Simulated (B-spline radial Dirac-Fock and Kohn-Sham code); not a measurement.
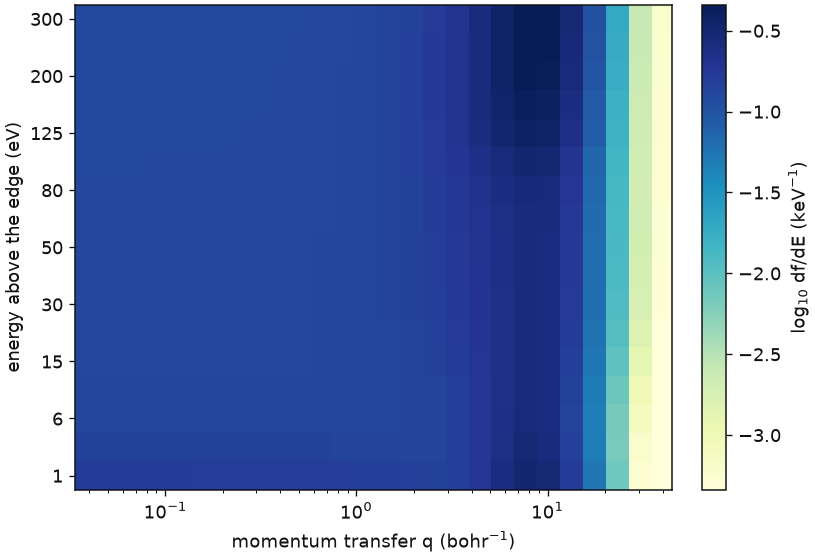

The generalised oscillator strength of one subshell against momentum transfer and energy above the edge (a Bethe surface; one row an energy, not to scale). It refers to neutral Md, N2 (4p1/2) edge at 1806.6 eV (a computed orbital energy). Method: first Born approximation, a Dirac–Hartree–Slater potential with a Latter tail, continuum alone (no white lines) (computed with a B-spline radial atomic code).

**What is the optical limit 65 eV above the edge?**

0.126 keV⁻¹.

**Is there a maximum at finite q at 65 eV above the edge?**

Yes, 0.268 keV⁻¹ near q = 7.6 bohr⁻¹.
